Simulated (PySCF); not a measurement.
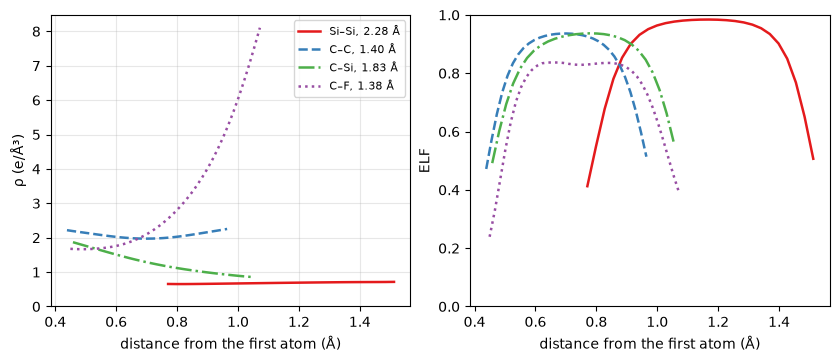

C$_{3}$H$_{8}$F$_{2}$Si$_{2}$ (SMILES [CH2-][C]([SiH2][SiH3])C(F)F) (charge −1, doublet). Total electron density and electron localisation function along straight lines between neighbouring atoms. The curves leave out the atomic cores.

Geometry: GFN2-xTB.

The calculation used UKS B3LYP, pcH-1 on C F H Si, non-relativistic, mean-field spin-orbit, GIAO in PySCF.

```xyz
15

C    -0.8787    1.3628   -0.7583
C    -0.8746    0.1551   -0.0453
Si    0.5937   -0.6254    0.7236
Si    2.4834   -0.0314   -0.4106
C    -2.1905   -0.3757    0.3039
F    -2.5730   -0.1932    1.6488
F    -2.3232   -1.7454    0.1658
H     0.0481    1.8307   -1.0419
H    -1.7840    1.7477   -1.2048
H     0.9392   -0.3635    2.1852
H     0.3883   -2.1002    0.8232
H     3.5751   -1.0102   -0.2022
H     2.4245    0.0613   -1.8776
H     3.1829    1.2251   -0.0531
H    -3.0158    0.0703   -0.2787
```

### Compare the contacts.

Si–Si (2.28 Å): the density is about 0.69 e/Å³ at the midpoint; the ELF peaks at about 1 between the atoms (localised, covalent bonding).
C–C (1.40 Å): ρ at the midpoint is about 2 e/Å³; the ELF peaks at about 0.95 between the atoms (a covalent bond).
C–Si (1.83 Å): ρ is about 0.97 e/Å³ halfway; the ELF peaks at about 0.95 between the atoms: localised, covalent bonding.
C–F (1.38 Å): the density is about 2.1 e/Å³ at the midpoint, with its minimum of 1.7 e/Å³ about 0.5 Å from C; the ELF peaks at about 0.85 between the atoms (a shared but strongly polarised pair).

Timing: the PySCF run behind this (15 atoms in its input) took 80 s (wall time) on one thread of Arm Neoverse V2, with a peak memory of 1 GiB. The host was shared, so the time is rough.
